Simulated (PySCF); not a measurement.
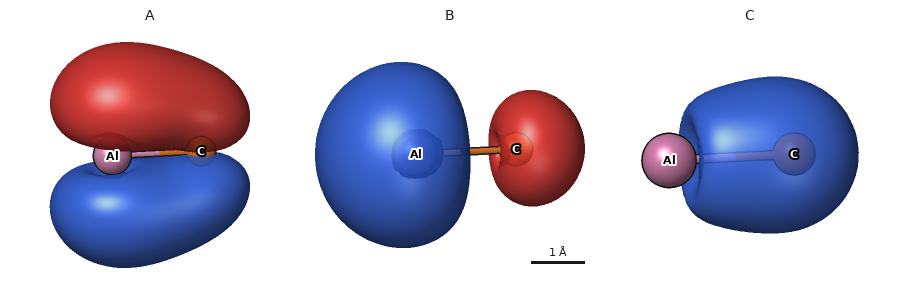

AlC (quartet). Three frontier β-spin orbitals, each drawn at the value that holds 80 % of its norm (blue and red are the two phases), in no order; of a degenerate pair one member is drawn.

Theory: PBE0/def2-SVPD, non-relativistic Hamiltonian with scalar-relativistic core potentials where named, at a bond length of 1.975 Å (PySCF).

Q: Name the orbitals and rank them from lowest to highest energy.

A: Orbital C: σ, occupied in this spin, −13.36 eV; mainly on C (75 %).
Orbital B: σ, occupied in this spin, −7.34 eV; mainly on Al (80 %).
Orbital A: π, empty in this spin, −2.68 eV; bonding, with no node between the atoms.
